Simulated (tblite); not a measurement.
**Geometry relaxation of C₆H₉FOSi**

C₆H₉FOSi, computed with GFN2-xTB geometry optimisation, gas phase (tblite 0.8.0).

It belongs to a series of runs on one base structure; here: constitutional isomer.

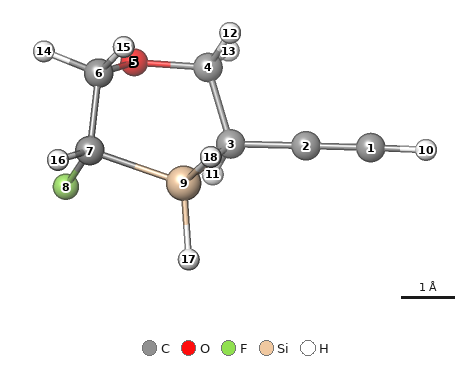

Figure 1. The structure as given in the input (ball-and-stick view, seen at a tilt; atoms are numbered from 1 in the order of the input). Bond lengths as drawn: C–C 1.24 to 1.52 Å, C–F 1.39 Å, C–H 1.06 to 1.12 Å, C–O 1.37 to 1.41 Å, C–Si 1.89 to 1.90 Å and H–Si 1.45 Å.

The input:
```
{"job": {"kind": "relax", "xc": "GFN2-xTB", "basis": "xTB"}, "charge": 0, "multiplicity": 1}
C      3.304400    -0.759900     0.795400
C      2.142700    -0.751200     0.368000
C      0.787800    -0.734500    -0.111100
C      0.672900     0.326300    -1.200400
O     -0.651300     0.426000    -1.663100
C     -1.522400     1.023900    -0.787000
C     -2.017500     0.090200     0.306300
F     -2.421000    -1.104800    -0.268400
Si    -0.445700    -0.364800     1.266000
H      4.293200    -0.774900     1.173600
H      0.478100    -1.700400    -0.527200
H      1.088500     1.291800    -0.880900
H      1.262700    -0.039400    -2.050600
H     -2.446200     1.392400    -1.297100
H     -1.098100     1.919500    -0.285500
H     -2.775900     0.537400     0.971400
H     -0.619500    -1.541600     2.097500
H     -0.041500     0.770400     2.081400
```

The first line tells a small driver script what to run in tblite; the rest is the geometry in Å.

Command:
```bash
OMP_NUM_THREADS=1 python <driver script> task.json out
```

What the program printed:
```
step      E/eV     max force
  0    -758.25883    4.210
  1    -758.04162   11.633
  2    -758.48568    0.715
  3    -758.53125    0.546
  4    -758.60563    0.324
  5    -758.61460    0.208
  6    -758.62420    0.146
  7    -758.62669    0.124
  8    -758.62994    0.117
  9    -758.63189    0.120
 10    -758.63454    0.145
 11    -758.63752    0.161
 12    -758.64092    0.153
 13    -758.64387    0.149
 14    -758.64647    0.133
 15    -758.64899    0.119
 16    -758.65157    0.144
 17    -758.65415    0.127
 18    -758.65682    0.145
 19    -758.65965    0.167
 20    -758.66239    0.130
 21    -758.66479    0.117
 22    -758.66708    0.131
 23    -758.66975    0.183
 24    -758.67293    0.184
 25    -758.67591    0.124
 26    -758.67810    0.124
 27    -758.67971    0.099
 28    -758.68108    0.105
 29    -758.68216    0.079
 30    -758.68292    0.069
 31    -758.68349    0.064
 32    -758.68404    0.074
 33    -758.68461    0.067
 34    -758.68510    0.045
 35    -758.68546    0.038
 36    -758.68573    0.040
 37    -758.68595    0.039
 38    -758.68614    0.034
 39    -758.68629    0.027
 40    -758.68641    0.027
 41    -758.68653    0.030
 42    -758.68667    0.027
 43    -758.68680    0.028
 44    -758.68691    0.023
 45    -758.68697    0.018
 46    -758.68702    0.014
 47    -758.68707    0.020
 48    -758.68712    0.021
 49    -758.68716    0.017
 50    -758.68719    0.014
 51    -758.68722    0.013
 52    -758.68725    0.017
 53    -758.68729    0.015
 54    -758.68731    0.012
 55    -758.68733    0.011
 56    -758.68735    0.013
 57    -758.68737    0.013
 58    -758.68739    0.009
```

Trajectory as extended XYZ (Å, eV, eV/Å), 12 of the 59 frames kept, from step=0 to step=58:
```
18
Properties=species:S:1:pos:R:3:forces:R:3 step=0 energy=-758.25883
C     3.3044   -0.7599    0.7954   -3.4570   0.0160  -1.2380
C     2.1427   -0.7512    0.3680    3.9090  -0.4100   1.5080
C     0.7878   -0.7345   -0.1111    0.2890   0.1070   0.2610
C     0.6729    0.3263   -1.2004   -0.0080  -0.5150  -0.5060
O    -0.6513    0.4260   -1.6631    0.2330   0.2950  -0.7310
C    -1.5224    1.0239   -0.7870   -1.7030   1.1340   0.4740
C    -2.0175    0.0902    0.3063    1.0080  -0.2410   0.7580
F    -2.4210   -1.1048   -0.2684   -0.7510   0.2120   0.0730
Si   -0.4457   -0.3648    1.2660    0.1890  -0.1860   0.9530
H     4.2932   -0.7749    1.1736   -0.3880   0.0370  -0.1890
H     0.4781   -1.7004   -0.5272    0.3280  -0.0110  -0.1300
H     1.0885    1.2918   -0.8809   -0.1900   0.0220   0.0900
H     1.2627   -0.0394   -2.0506   -0.1080   0.2770  -0.1590
H    -2.4462    1.3924   -1.2971    0.7450  -0.2740  -0.4640
H    -1.0981    1.9195   -0.2855    0.1040  -0.1690  -0.1570
H    -2.7759    0.5374    0.9714   -0.1670  -0.3650  -0.7160
H    -0.6195   -1.5416    2.0975   -0.1080  -0.1910   0.0800
H    -0.0415    0.7704    2.0814    0.0740   0.2610   0.0940
18
Properties=species:S:1:pos:R:3:forces:R:3 step=5 energy=-758.61460
C     3.2875   -0.7613    0.7929    0.1410  -0.0110   0.0650
C     2.1671   -0.7856    0.3785   -0.1500  -0.0170  -0.1280
C     0.8097   -0.7336   -0.0924   -0.1680   0.0360  -0.1180
C     0.6613    0.3126   -1.2159    0.0020   0.0280  -0.0150
O    -0.6591    0.4750   -1.6857    0.1780  -0.0490  -0.0540
C    -1.5568    1.0488   -0.7693    0.0650   0.0540  -0.1310
C    -1.9684    0.0767    0.3350   -0.0520   0.0570  -0.0830
F    -2.4824   -1.0715   -0.2494   -0.0880  -0.0350   0.0300
Si   -0.4039   -0.3814    1.3334   -0.0760  -0.0130   0.0250
H     4.2659   -0.7719    1.1582    0.1680  -0.0100   0.0360
H     0.5226   -1.6956   -0.5281    0.1140  -0.1340   0.0030
H     1.0649    1.2796   -0.8786   -0.0270   0.0430   0.0530
H     1.2539   -0.0178   -2.0790   -0.1770   0.0990   0.0010
H    -2.4234    1.3781   -1.3577    0.1340  -0.1410   0.0130
H    -1.0932    1.9255   -0.2920   -0.0980   0.1040   0.0170
H    -2.7898    0.5023    0.9169    0.0010   0.0450   0.0560
H    -0.6338   -1.5779    2.1211   -0.0260  -0.1190   0.1360
H    -0.0309    0.8043    2.1002    0.0600   0.0630   0.0960
18
Properties=species:S:1:pos:R:3:forces:R:3 step=11 energy=-758.63752
C     3.2901   -0.7677    0.7958    0.0600  -0.0010   0.0060
C     2.1737   -0.7805    0.3667   -0.1050  -0.0310   0.0180
C     0.8088   -0.7448   -0.0941   -0.0650   0.0790  -0.0870
C     0.6649    0.3186   -1.2090   -0.0190  -0.0080  -0.0050
O    -0.6446    0.4854   -1.6907    0.0230  -0.0270   0.0540
C    -1.5505    1.0471   -0.7811   -0.0760   0.0330  -0.0250
C    -1.9716    0.0832    0.3302    0.0220   0.0280   0.0150
F    -2.5097   -1.0634   -0.2392   -0.0550   0.0480   0.0330
Si   -0.4162   -0.3931    1.3422    0.1380  -0.0430  -0.0720
H     4.2745   -0.7771    1.1499    0.1020  -0.0070   0.0170
H     0.5544   -1.7209   -0.5288    0.0310   0.0580   0.0100
H     1.0592    1.2877   -0.8551   -0.0010  -0.0970   0.0260
H     1.2313    0.0097   -2.0944    0.0730   0.0270   0.0950
H    -2.4093    1.3427   -1.3867   -0.0870  -0.0290  -0.0400
H    -1.1248    1.9462   -0.3043   -0.0310  -0.0080  -0.0290
H    -2.7797    0.5285    0.9197    0.0170   0.0210  -0.0160
H    -0.6392   -1.5867    2.1511   -0.0230   0.0120   0.0080
H    -0.0200    0.7914    2.1162   -0.0040  -0.0560  -0.0070
18
Properties=species:S:1:pos:R:3:forces:R:3 step=16 energy=-758.65157
C     3.3012   -0.7753    0.7928   -0.0120   0.0090  -0.0350
C     2.1789   -0.7775    0.3742    0.0890  -0.0200   0.0110
C     0.8174   -0.7487   -0.1044    0.0450  -0.0790   0.1120
C     0.6653    0.3247   -1.1994    0.0380   0.0000   0.0300
O    -0.6398    0.4855   -1.6885    0.0040   0.0160  -0.0430
C    -1.5687    1.0466   -0.7996    0.0260  -0.0470  -0.0030
C    -1.9700    0.0993    0.3311   -0.0180  -0.0090   0.0050
F    -2.5522   -1.0374   -0.2162   -0.0410   0.0150   0.0360
Si   -0.4073   -0.4158    1.3247   -0.1030   0.0490   0.0660
H     4.2928   -0.7866    1.1373   -0.0420  -0.0040  -0.0060
H     0.5871   -1.7285   -0.5361   -0.0230  -0.0030  -0.0820
H     1.0595    1.2770   -0.8144   -0.0460   0.0920   0.0070
H     1.2484    0.0426   -2.0794    0.0740  -0.0150  -0.0140
H    -2.4312    1.2949   -1.4248   -0.0210  -0.0120   0.0380
H    -1.1741    1.9655   -0.3347   -0.0140   0.0060  -0.0780
H    -2.7567    0.5720    0.9279    0.0250  -0.0070   0.0500
H    -0.6501   -1.5791    2.1727   -0.0180  -0.0280  -0.0850
H    -0.0093    0.7471    2.1250    0.0350   0.0380  -0.0110
18
Properties=species:S:1:pos:R:3:forces:R:3 step=21 energy=-758.66479
C     3.3214   -0.7795    0.7802   -0.0100  -0.0150   0.0030
C     2.1922   -0.7900    0.3821   -0.0550  -0.0190  -0.0210
C     0.8284   -0.7636   -0.0949   -0.0090   0.0790  -0.0860
C     0.6784    0.3323   -1.1780   -0.0310   0.0470   0.0150
O    -0.6244    0.4814   -1.6937   -0.0010  -0.0790   0.0490
C    -1.5820    1.0333   -0.8244    0.0150  -0.0120   0.0150
C    -1.9737    0.1151    0.3346    0.0120   0.0000   0.0230
F    -2.6155   -1.0065   -0.1754    0.0110  -0.0190   0.0290
Si   -0.4169   -0.4242    1.3224    0.0900  -0.0320  -0.0410
H     4.3112   -0.7968    1.1270   -0.0050   0.0090  -0.0090
H     0.6104   -1.7289   -0.5690   -0.0380   0.0350   0.0660
H     1.0383    1.2915   -0.7729   -0.0150   0.0120   0.0120
H     1.2933    0.0731   -2.0489   -0.0580   0.0390   0.0780
H    -2.4600    1.2372   -1.4473    0.0890  -0.0620  -0.0420
H    -1.2265    1.9848   -0.3967    0.0400  -0.0180  -0.0040
H    -2.7249    0.6143    0.9554    0.0100   0.0570  -0.0100
H    -0.6739   -1.5905    2.1588   -0.0400  -0.0530  -0.0520
H     0.0154    0.7234    2.1290   -0.0050   0.0320  -0.0260
18
Properties=species:S:1:pos:R:3:forces:R:3 step=26 energy=-758.67810
C     3.3322   -0.7906    0.7658    0.0120  -0.0120   0.0250
C     2.1989   -0.8075    0.3809    0.0200   0.0370  -0.0090
C     0.8393   -0.7599   -0.0959   -0.0260  -0.0230   0.0720
C     0.6846    0.3566   -1.1473    0.0140  -0.0420  -0.0190
O    -0.6112    0.4480   -1.6819    0.0040   0.0010  -0.0240
C    -1.5876    1.0081   -0.8421   -0.0050  -0.0060  -0.0330
C    -1.9720    0.1316    0.3510    0.0290   0.0540  -0.0090
F    -2.6730   -0.9767   -0.1137    0.0600   0.0390   0.0750
Si   -0.4074   -0.4393    1.3153   -0.0830   0.0240   0.0430
H     4.3216   -0.8045    1.1112    0.0280  -0.0100   0.0000
H     0.6133   -1.7146   -0.5841   -0.0360   0.0160  -0.0090
H     1.0032    1.3224   -0.7229   -0.0440  -0.0270   0.0110
H     1.3259    0.1236   -2.0001    0.0390   0.0710  -0.0940
H    -2.4566    1.1512   -1.4894   -0.0400  -0.0100  -0.0200
H    -1.2623    1.9922   -0.4667    0.0280  -0.0580   0.0460
H    -2.6828    0.6803    0.9797    0.0070  -0.0080  -0.0280
H    -0.7141   -1.6236    2.1111    0.0150  -0.0070  -0.0260
H     0.0392    0.7090    2.1176   -0.0200  -0.0400  -0.0010
18
Properties=species:S:1:pos:R:3:forces:R:3 step=32 energy=-758.68404
C     3.3393   -0.7998    0.7662   -0.0200  -0.0010  -0.0010
C     2.2050   -0.8079    0.3816    0.0310  -0.0020   0.0100
C     0.8427   -0.7584   -0.0917    0.0290  -0.0140   0.0070
C     0.6893    0.3614   -1.1386   -0.0370   0.0300  -0.0210
O    -0.6029    0.4317   -1.6856   -0.0510  -0.0240  -0.0480
C    -1.5915    0.9932   -0.8607    0.0180  -0.0160   0.0060
C    -1.9675    0.1502    0.3572    0.0040  -0.0170   0.0000
F    -2.6898   -0.9602   -0.0638   -0.0030  -0.0230   0.0130
Si   -0.4113   -0.4440    1.3166   -0.0010   0.0140   0.0040
H     4.3337   -0.8124    1.1015   -0.0290  -0.0130  -0.0080
H     0.6077   -1.7055   -0.5890    0.0130  -0.0270   0.0030
H     0.9721    1.3272   -0.6946    0.0080   0.0440   0.0210
H     1.3477    0.1691   -1.9912    0.0080  -0.0080   0.0050
H    -2.4624    1.1080   -1.5133    0.0130   0.0220   0.0210
H    -1.2736    1.9825   -0.4954    0.0020   0.0150  -0.0210
H    -2.6619    0.7212    0.9838    0.0060   0.0150  -0.0280
H    -0.7319   -1.6440    2.0833    0.0140   0.0180  -0.0150
H     0.0466    0.6941    2.1221   -0.0060  -0.0140   0.0510
18
Properties=species:S:1:pos:R:3:forces:R:3 step=37 energy=-758.68595
C     3.3383   -0.8022    0.7692    0.0010   0.0000  -0.0080
C     2.2059   -0.8059    0.3805   -0.0120   0.0060  -0.0150
C     0.8438   -0.7567   -0.0932   -0.0030   0.0200  -0.0090
C     0.6852    0.3648   -1.1420    0.0110  -0.0100   0.0140
O    -0.6065    0.4245   -1.6940    0.0220  -0.0050   0.0250
C    -1.5906    0.9872   -0.8658   -0.0090   0.0130  -0.0140
C    -1.9645    0.1510    0.3575   -0.0020   0.0130  -0.0110
F    -2.6885   -0.9648   -0.0477    0.0070   0.0130  -0.0060
Si   -0.4086   -0.4396    1.3180    0.0090  -0.0050  -0.0050
H     4.3335   -0.8191    1.0997   -0.0050  -0.0100   0.0090
H     0.6097   -1.7079   -0.5858    0.0120   0.0210   0.0040
H     0.9592    1.3321   -0.6899   -0.0210  -0.0120  -0.0310
H     1.3520    0.1802   -1.9907   -0.0160  -0.0060   0.0190
H    -2.4644    1.1095   -1.5119   -0.0100  -0.0100  -0.0080
H    -1.2694    1.9780   -0.5054    0.0080  -0.0050  -0.0050
H    -2.6578    0.7339    0.9737    0.0010  -0.0090   0.0100
H    -0.7301   -1.6450    2.0733    0.0040  -0.0090   0.0050
H     0.0441    0.6864    2.1428    0.0020  -0.0060   0.0250
18
Properties=species:S:1:pos:R:3:forces:R:3 step=42 energy=-758.68667
C     3.3402   -0.8048    0.7661    0.0130  -0.0030   0.0040
C     2.2078   -0.8038    0.3780    0.0010   0.0100   0.0110
C     0.8461   -0.7527   -0.0923   -0.0140   0.0010   0.0120
C     0.6843    0.3674   -1.1382   -0.0090   0.0070  -0.0160
O    -0.6054    0.4166   -1.6941   -0.0200  -0.0020  -0.0120
C    -1.5928    0.9841   -0.8733    0.0020  -0.0070   0.0130
C    -1.9628    0.1575    0.3577    0.0110  -0.0040   0.0180
F    -2.6935   -0.9576   -0.0366    0.0010   0.0020  -0.0120
Si   -0.4072   -0.4401    1.3182   -0.0070   0.0020   0.0180
H     4.3335   -0.8272    1.0998    0.0200  -0.0070   0.0090
H     0.6154   -1.7028   -0.5874   -0.0110   0.0000  -0.0030
H     0.9460    1.3375   -0.6883    0.0070   0.0180   0.0030
H     1.3557    0.1880   -1.9825    0.0090  -0.0090  -0.0240
H    -2.4680    1.0963   -1.5197    0.0060  -0.0030  -0.0040
H    -1.2726    1.9778   -0.5207   -0.0040   0.0100  -0.0110
H    -2.6504    0.7448    0.9761    0.0000   0.0010   0.0040
H    -0.7315   -1.6500    2.0665    0.0020  -0.0020  -0.0050
H     0.0462    0.6753    2.1590   -0.0050  -0.0160  -0.0030
18
Properties=species:S:1:pos:R:3:forces:R:3 step=47 energy=-758.68707
C     3.3418   -0.8061    0.7662   -0.0090  -0.0030   0.0040
C     2.2085   -0.7986    0.3797    0.0100  -0.0010   0.0070
C     0.8456   -0.7482   -0.0909    0.0200   0.0020   0.0000
C     0.6825    0.3685   -1.1417    0.0050  -0.0010   0.0020
O    -0.6084    0.4138   -1.6954    0.0050   0.0020   0.0010
C    -1.5927    0.9842   -0.8730    0.0010   0.0040  -0.0050
C    -1.9611    0.1586    0.3594   -0.0080   0.0020  -0.0100
F    -2.6900   -0.9564   -0.0397   -0.0010   0.0000   0.0080
Si   -0.4073   -0.4400    1.3215    0.0010  -0.0040  -0.0100
H     4.3349   -0.8327    1.1033   -0.0130  -0.0020  -0.0070
H     0.6143   -1.6988   -0.5857    0.0010   0.0060   0.0110
H     0.9429    1.3413   -0.6950    0.0090  -0.0030  -0.0130
H     1.3540    0.1846   -1.9862   -0.0100   0.0030   0.0000
H    -2.4678    1.0953   -1.5200   -0.0040  -0.0040   0.0120
H    -1.2710    1.9794   -0.5256   -0.0060   0.0020  -0.0010
H    -2.6503    0.7447    0.9773    0.0010  -0.0010  -0.0010
H    -0.7290   -1.6529    2.0652   -0.0040  -0.0090  -0.0030
H     0.0443    0.6695    2.1688    0.0000   0.0050   0.0040
18
Properties=species:S:1:pos:R:3:forces:R:3 step=53 energy=-758.68729
C     3.3432   -0.8086    0.7692    0.0060   0.0010   0.0030
C     2.2104   -0.7962    0.3819   -0.0090   0.0050  -0.0050
C     0.8485   -0.7439   -0.0893   -0.0110   0.0050  -0.0090
C     0.6832    0.3704   -1.1426    0.0040   0.0030  -0.0040
O    -0.6084    0.4126   -1.6957    0.0030   0.0030   0.0090
C    -1.5936    0.9835   -0.8747   -0.0070   0.0010   0.0030
C    -1.9605    0.1607    0.3600    0.0000  -0.0030   0.0050
F    -2.6923   -0.9538   -0.0355   -0.0010   0.0010   0.0030
Si   -0.4074   -0.4411    1.3214    0.0030   0.0020   0.0040
H     4.3364   -0.8380    1.1036    0.0100  -0.0020   0.0060
H     0.6164   -1.6951   -0.5820    0.0040  -0.0050  -0.0040
H     0.9448    1.3449   -0.7012    0.0000  -0.0020   0.0020
H     1.3522    0.1858   -1.9886    0.0030  -0.0100  -0.0010
H    -2.4709    1.0889   -1.5193   -0.0030  -0.0020  -0.0070
H    -1.2758    1.9816   -0.5324    0.0000  -0.0020   0.0060
H    -2.6477    0.7483    0.9787    0.0010   0.0020  -0.0010
H    -0.7304   -1.6580    2.0594   -0.0010   0.0010  -0.0100
H     0.0431    0.6642    2.1754   -0.0030   0.0030   0.0010
18
Properties=species:S:1:pos:R:3:forces:R:3 step=58 energy=-758.68739
C     3.3436   -0.8095    0.7713   -0.0030   0.0010  -0.0040
C     2.2114   -0.7937    0.3820    0.0060   0.0020   0.0020
C     0.8492   -0.7417   -0.0897    0.0060  -0.0040   0.0060
C     0.6839    0.3713   -1.1439   -0.0020  -0.0050   0.0020
O    -0.6086    0.4133   -1.6950   -0.0020  -0.0030  -0.0060
C    -1.5950    0.9830   -0.8744    0.0060  -0.0010  -0.0010
C    -1.9607    0.1614    0.3613    0.0000   0.0010   0.0000
F    -2.6934   -0.9531   -0.0322   -0.0030  -0.0020   0.0030
Si   -0.4068   -0.4402    1.3215    0.0010   0.0010  -0.0030
H     4.3374   -0.8409    1.1052   -0.0070   0.0000   0.0020
H     0.6186   -1.6941   -0.5814    0.0010   0.0040  -0.0020
H     0.9470    1.3463   -0.7044    0.0010  -0.0020   0.0000
H     1.3516    0.1829   -1.9902   -0.0020   0.0010  -0.0020
H    -2.4722    1.0859   -1.5200    0.0050   0.0030   0.0020
H    -1.2781    1.9813   -0.5323   -0.0040   0.0040   0.0020
H    -2.6468    0.7505    0.9795   -0.0020   0.0010   0.0030
H    -0.7314   -1.6605    2.0527    0.0010   0.0000  -0.0010
H     0.0414    0.6639    2.1784   -0.0010  -0.0020  -0.0010
```

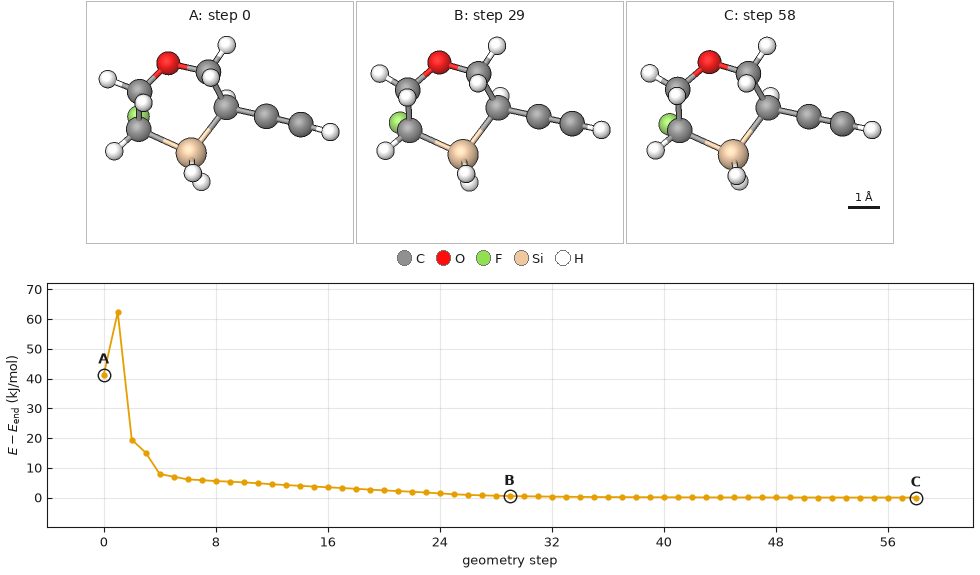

Figure 2. Frames of the relaxation (ball-and-stick view, seen at an oblique angle) above the curves, on which the letters mark them (steps are counted from 0).

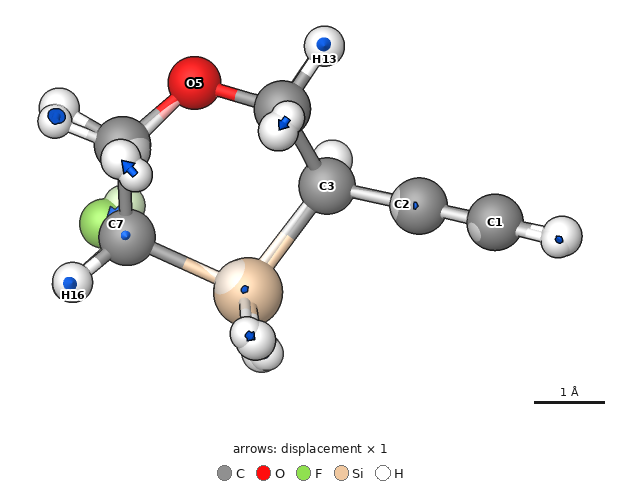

Figure 3. Start (faint) and end (solid) with the displacements as blue arrows, at true length (ball-and-stick view, seen at an oblique angle). The two geometries are laid on each other by the best rigid fit. The atom that moves furthest after the best rigid fit is F8 (0.39 Å). Largest moves by element: F 0.39 Å, H 0.38 Å, C 0.12 Å, Si 0.10 Å, O 0.06 Å. Among the contacts that change: C1–C2 1.238 → 1.197 Å, O5–C6 1.373 → 1.404 Å, C3–Si9 1.885 → 1.913 Å, C7–Si9 1.897 → 1.923 Å. Among the angles that change: F8–C7–H16 113.5° → 105.1°, C6–C7–Si9 104.0° → 112.2°, O5–C6–H14 112.1° → 104.9°. The energy falls by 41.3 kJ/mol in 58 geometry steps. The largest force component goes from 3.9 to 0.007 eV/Å. (Atoms are counted from 1 in the order of the input.)

Key numbers:

| quantity | value |
| --- | --- |
| outcome | converged |
| total energy | −758.6874 eV |
| hardware | 1 CPU thread, shared host |
| wall time | 0.75 s |
| peak memory | 0.18 GiB |

Hardware used: one thread of Arm Neoverse N1. The machine was shared with other jobs.
